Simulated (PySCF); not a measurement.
```xyz
14

C    -1.3845    0.7555   -0.3365
C    -0.2676    0.1102    0.4767
C    -0.3189   -1.4132    0.4001
O     0.9786    0.5666   -0.0526
B     2.0897    0.6930    0.6400
F     2.1303    0.4126    1.9489
H    -2.3517    0.4458    0.0493
H    -1.3111    1.8384   -0.2813
H    -1.3020    0.4556   -1.3780
H    -0.3430    0.4213    1.5272
H     0.4818   -1.8428    0.9972
H    -1.2723   -1.7721    0.7775
H    -0.1984   -1.7371   -0.6309
H     3.0684    1.0657    0.1202
```

Geometry: GFN2-xTB.

These are results of CAM-B3LYP/def2-SVPD, SCF density, gas phase in PySCF, not measurements.

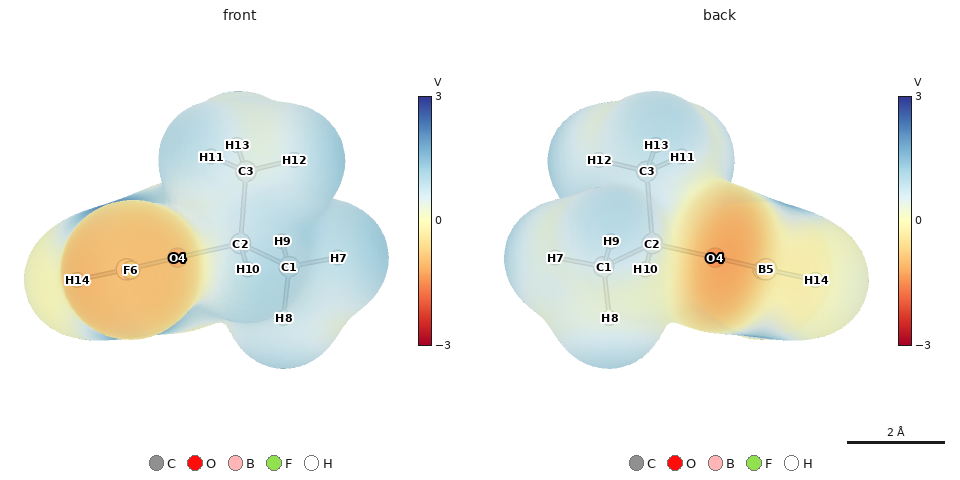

C₃H₈BFO (SMILES CC(C)OBF). The molecular electrostatic potential painted on the density surface at 0.004 e/bohr³, seen from the front and from behind; the colour scale runs from red (negative) to blue (positive).

**Which sites attract a positive test charge, and which a negative one?**

A positive charge is drawn to the negative regions and a negative charge to the positive ones. The most negative region (about −1.2 V) lies over O4, the most positive (about +2.1 V) over B5. O4 is a likely acceptor of a hydrogen bond.

Time and hardware: the TDDFT CAM-B3LYP/def2-SVPD run behind this (14 atoms in its input) took 64 s of wall time on one thread of Arm Neoverse N1, with a peak memory of 0.82 GiB. The host was shared, so the time is rough.
